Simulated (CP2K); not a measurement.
# C2H6GeO (SMILES [CH2]1O[CH2][GeH2]1) at AM1

Aim: the vertical singlet–triplet gap of C2H6GeO at AM1, from 2 runs. 

The results are computed with CP2K 2026.2.

## (1) The structure to begin with

The species is C2H6GeO (10 atoms), meant as a singlet with charge 0. SMILES: `[CH2]1O[CH2][GeH2]1`. The shape comes from GFN2-xTB, which is rough for such elements, and wasn't checked as a minimum.

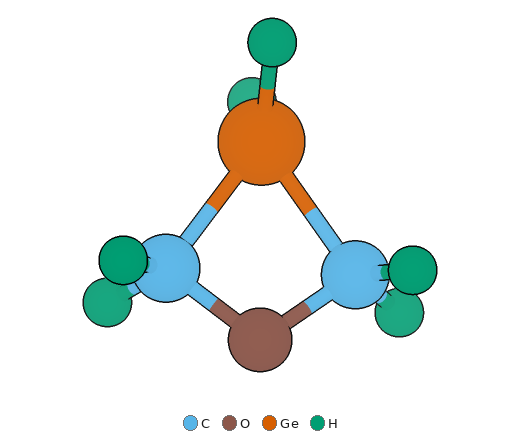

The structure, seen from a chosen angle (carbon blue, oxygen brown, germanium orange, hydrogen teal).

## (2) Energy and forces at AM1

run.inp

```
&GLOBAL
 PROJECT_NAME run
 RUN_TYPE ENERGY_FORCE
 PRINT_LEVEL MEDIUM
&END GLOBAL

&FORCE_EVAL
 METHOD Quickstep
 &DFT
  # Quickstep
  &QS
   METHOD AM1
   EPS_DEFAULT 1.0E-10
   &SE
    &COULOMB
     CUTOFF [angstrom] 50
     RC_RANGE [angstrom] 0
    &END COULOMB
    &EXCHANGE
     CUTOFF [angstrom] 50
     RC_RANGE [angstrom] 0
    &END EXCHANGE
   &END SE
  &END QS
  &POISSON
   PERIODIC NONE
   POISSON_SOLVER ANALYTIC
  &END POISSON
  # SCF settings
  &SCF
   SCF_GUESS ATOMIC
   EPS_SCF 1.0E-07
   MAX_SCF 80
   ADDED_MOS 8
   &DIAGONALIZATION
    ALGORITHM STANDARD
   &END DIAGONALIZATION
   &MIXING
    METHOD DIRECT_P_MIXING
    ALPHA 0.4
   &END MIXING
  &END SCF
  &PRINT
   &MOMENTS
    PERIODIC F
    REFERENCE COM
    MAX_MOMENT 1
   &END MOMENTS
   &MO ON
    ENERGIES T
    OCCUPATION_NUMBERS T
    NDIGITS 6
    &EACH
     QS_SCF 0
    &END EACH
    ADD_LAST NUMERIC
   &END MO
   &HIRSHFELD OFF
   &END HIRSHFELD
  &END PRINT
 &END DFT
 &SUBSYS
  # box in angstrom
  &CELL
   ABC 11.8 11.3 11.6
   PERIODIC NONE
  &END CELL
  &COORD
   UNIT bohr
   C     -1.8503253     0.9802387    -1.0956821
   O     -1.5296577    -1.7014149    -1.1669815
   C      0.7276579    -2.2401191     0.2166193
   Ge     1.2598426     1.4108128     0.9903488
   H     -1.8247195     1.7545162    -3.0136596
   H     -3.6660498     1.4572623    -0.2285813
   H      2.1131106    -3.1668597    -1.0091704
   H      0.3083655    -3.5056120     1.7967327
   H      0.9582423     2.2796333     3.6959830
   H      3.5035333     2.7315235    -0.1856089
  &END COORD
  &TOPOLOGY
   &CENTER_COORDINATES
   &END CENTER_COORDINATES
  &END TOPOLOGY
 &END SUBSYS
 &PRINT
  &FORCES ON
  &END FORCES
 &END PRINT
&END FORCE_EVAL
```

Launch:

```
$ OMP_NUM_THREADS=1 cp2k.psmp run.inp > run.out
```

Output:

```text
CP2K| version string:                                       CP2K version 2026.2
[...]
 GLOBAL| Method name                                                        CP2K
[...]
 GLOBAL| Run type                                                   ENERGY_FORCE
[...]
                             - Atoms:                                         10
[...]
                             - Spherical basis functions:                     22
[...]
 Number of electrons:                                                         24
[...]
     1 P_Mix/Diag. 0.40E+00    0.0     0.79433299       -21.2453708662 -2.12E+01
[...]
    21 DIIS/Diag.  0.66E-07    0.0     0.00000009       -27.1909371194 -7.82E-14
  *** SCF run converged in    21 steps ***
  Core-core repulsion energy [eV]:                           1521.58844325007431
  Core Hamiltonian energy [eV]:                             -1160.46626198910963
  Two-electron integral energy [eV]:                        -2202.05041727346634
  Electronic energy [eV]:                                   -2261.49147062584279
  Total energy [eV]:                                         -739.90302737576849
  Atomic reference energy [eV]:                               739.65908115480477
  Heat of formation [kcal/mol]:                                -5.62553394265550
[...]
 SE_DIPOLE| Moment [Debye]         -1.17763262      -1.30693453      -0.89720407
 SE_DIPOLE| Derivative [a.u.]       0.00000000       0.00000000       0.00000000
 ENERGY| Total FORCE_EVAL ( QS ) energy [hartree]            -27.190937119410627
 FORCES| Atomic forces [hartree/bohr]
 FORCES|   Atom     x               y               z               |f|
 FORCES|      1  1.05132354E-03 -4.32295886E-03  6.50559673E-05   4.44943668E-03
 FORCES|      2 -6.72747165E-03 -7.62851881E-03 -5.41378962E-03   1.15222520E-02
 FORCES|      3 -3.48535266E-03  1.51606891E-03 -2.45729534E-03   4.52597487E-03
 FORCES|      4  5.22927011E-03  6.02284526E-03  4.14706016E-03   8.98988537E-03
 FORCES|      5  6.24330107E-03  1.86455169E-03 -9.89875200E-03   1.18507659E-02
 FORCES|      6 -6.78228543E-03 -2.02794800E-04  9.91027375E-03   1.20105806E-02
 FORCES|      7  6.89834721E-03  9.25608262E-04 -9.32369574E-03   1.16350869E-02
 FORCES|      8 -5.70443358E-03 -1.70157220E-03  1.05364417E-02   1.21017566E-02
 FORCES|      9 -3.43429687E-03  8.24958559E-04  8.91739716E-03   9.59139842E-03
 FORCES|     10  6.71159827E-03  2.70181199E-03 -6.48269602E-03   9.71445763E-03
 FORCES| Sum    -8.32667268E-17  5.55111512E-16  5.27355937E-16
 FORCES| Total atomic force                                       7.70185966E-16
[...]
```

It took 0.48 s on 1 thread of Arm Neoverse N1, shared host; peak memory 0.13 GiB.

## (3) The triplet, same level

qs.inp

```
&GLOBAL
  PROJECT_NAME qs
  RUN_TYPE ENERGY_FORCE
  PRINT_LEVEL MEDIUM
&END
&FORCE_EVAL
  METHOD Quickstep
  &DFT
    MULTIPLICITY 3
    UNRESTRICTED_KOHN_SHAM T
    &QS
      METHOD AM1
      EPS_DEFAULT 1.0E-10
      &SE
        &COULOMB
          CUTOFF [angstrom] 50
          RC_RANGE [angstrom] 0
        &END
        &EXCHANGE
          CUTOFF [angstrom] 50
          RC_RANGE [angstrom] 0
        &END
      &END
    &END
    &POISSON
      PERIODIC NONE
      POISSON_SOLVER ANALYTIC
    &END
    &SCF
      SCF_GUESS ATOMIC
      EPS_SCF 1.0E-07
      MAX_SCF 50
      &OT
        MINIMIZER DIIS
        PRECONDITIONER FULL_ALL
      &END
      &OUTER_SCF
        EPS_SCF 1.0E-07
        MAX_SCF 5
      &END
    &END
    &PRINT
      &MOMENTS
        PERIODIC F
        REFERENCE COM
        MAX_MOMENT 1
      &END
      &MO_CUBES
        NLUMO 5
        NHOMO -1
        WRITE_CUBE F
      &END
      &HIRSHFELD OFF
      &END
    &END
  &END
  &SUBSYS
    &CELL
      ABC 11.8 11.3 11.6
      PERIODIC NONE
    &END
    &COORD
      UNIT bohr
      C     -1.8503253     0.9802387    -1.0956821
      O     -1.5296577    -1.7014149    -1.1669815
      C      0.7276579    -2.2401191     0.2166193
      Ge     1.2598426     1.4108128     0.9903488
      H     -1.8247195     1.7545162    -3.0136596
      H     -3.6660498     1.4572623    -0.2285813
      H      2.1131106    -3.1668597    -1.0091704
      H      0.3083655    -3.5056120     1.7967327
      H      0.9582423     2.2796333     3.6959830
      H      3.5035333     2.7315235    -0.1856089
    &END
    &TOPOLOGY
      &CENTER_COORDINATES
      &END
    &END
  &END
  &PRINT
    &FORCES ON
    &END
  &END
&END
```

Launch:

```
$ OMP_NUM_THREADS=1 cp2k.psmp -i qs.inp -o qs.out
```

Output:

```text
CP2K| version string:                                       CP2K version 2026.2
[...]
 GLOBAL| Method name                                                        CP2K
[...]
 GLOBAL| Run type                                                   ENERGY_FORCE
[...]
                             - Atoms:                                         10
[...]
                             - Spherical basis functions:                     22
[...]
 Number of electrons:                                                         13
[...]
     1 OT DIIS     0.15E+00    0.0     0.15554326       -23.0953532880 -2.31E+01
[...]
    21 OT DIIS     0.15E+00    0.0     0.00000006       -27.0855504200 -1.76E-12
  *** SCF run converged in    21 steps ***
  Core-core repulsion energy [eV]:                           1521.58844325007431
  Core Hamiltonian energy [eV]:                             -1157.46842091173039
  Two-electron integral energy [eV]:                        -2202.31066356784095
  Electronic energy [eV]:                                   -2258.62375269565064
  Total energy [eV]:                                         -737.03530944557656
  Atomic reference energy [eV]:                               739.65908115480477
  Heat of formation [kcal/mol]:                                60.50561779448766
[...]
 SE_DIPOLE| Moment [Debye]         -0.55165729       0.10725391      -0.31361914
 SE_DIPOLE| Derivative [a.u.]       0.00000000       0.00000000       0.00000000
 *** WARNING in qs_scf_post_se.F:140 :: Printing of MO cube files not ***
 *** implemented for Semi-Empirical method.                           ***
 ENERGY| Total FORCE_EVAL ( QS ) energy [hartree]            -27.085550420031019
 FORCES| Atomic forces [hartree/bohr]
 FORCES|   Atom     x               y               z               |f|
 FORCES|      1  2.87499480E-03  2.82740009E-03  1.40982285E-03   4.27169601E-03
 FORCES|      2  2.93239408E-02 -5.26360983E-03  1.88636156E-02   3.52623750E-02
 FORCES|      3 -6.24287704E-02 -1.10984340E-01 -5.35817714E-02   1.38151661E-01
 FORCES|      4  1.16033861E-02  8.71924506E-02  1.77951857E-02   8.97431370E-02
 FORCES|      5  5.77067574E-03  9.74814753E-04 -1.00862977E-02   1.16612333E-02
 FORCES|      6 -6.99825486E-03 -1.18944315E-03  9.45752360E-03   1.18251892E-02
 FORCES|      7  1.75525978E-02  1.45666845E-02 -8.60288656E-03   2.43780976E-02
 FORCES|      8 -2.18596533E-03  1.01201669E-02  2.17324235E-02   2.40726910E-02
 FORCES|      9 -3.38601412E-03 -1.52811888E-04  1.00526493E-02   1.06086852E-02
 FORCES|     10  7.87340951E-03  1.90868828E-03 -7.04026490E-03   1.07330796E-02
 FORCES| Sum     4.30211422E-16  1.55431223E-15  2.28983499E-16
 FORCES| Total atomic force                                       1.62892659E-15
[...]
```

Run time: 2.2 s. Hardware: 1 thread of Arm Neoverse N1, shared host; peak memory 0.14 GiB.

## (4) Outcome

Level: AM1.

| quantity | value |
| --- | --- |
| singlet: total energy | -27.19094 Eh |
| singlet: dipole moment | 1.97 D |
| singlet: HOMO energy | -10.45 eV |
| singlet: LUMO energy | -0.24 eV |
| singlet: HOMO–LUMO gap | 10.21 eV |
| singlet: heat of formation at this unrelaxed shape | -5.6 kcal/mol |
| singlet: largest force on an atom | 0.622 eV/Å |
| triplet: total energy | -27.08555 Eh |
| triplet: dipole moment | 0.64 D |
| triplet: heat of formation at this unrelaxed shape | 60.5 kcal/mol |
| triplet: largest force on an atom | 7.104 eV/Å |
| vertical energy of the triplet above the singlet | 2.868 eV |

In words: At this shape the triplet lies 2.87 eV (66 kcal/mol) above the singlet. The largest force (singlet) is 0.62 eV/Å: the shape isn't a stationary point for this species at this level.
